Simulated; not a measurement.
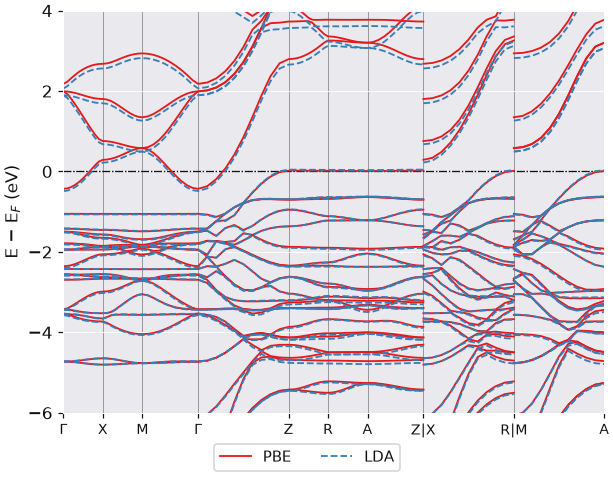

Band structures of As₂O₅, space group P4/mmm, 14 atoms in the cell, by two methods on the same cell. Each is counted from its own Fermi level.

Q: How do the methods compare?

A: Both give a metal. The 6 bands that come within 1 eV of the Fermi level differ by 0.04 eV on average and by 0.16 eV at most (between Γ and Z).

Settings. PBE: DFT PBE, scalar-relativistic, plane waves, PAW, no spin polarisation, 6×6×10 k mesh, 420 eV cutoff, Gaussian smearing of 0.1 eV. LDA: DFT LDA, scalar-relativistic, plane waves, PAW, no spin polarisation, 6×6×10 k mesh, 420 eV cutoff, Gaussian smearing of 0.1 eV.

The structure is an invented one, so it need not be a known or stable phase.

Time and hardware: of two timed runs behind this (inputs of 14 atoms), the shorter took 3 min of wall time and the longer 3.8 min, on one thread of Intel Xeon Platinum 8488C (Sapphire Rapids). The hosts were shared, and the program was a development build.
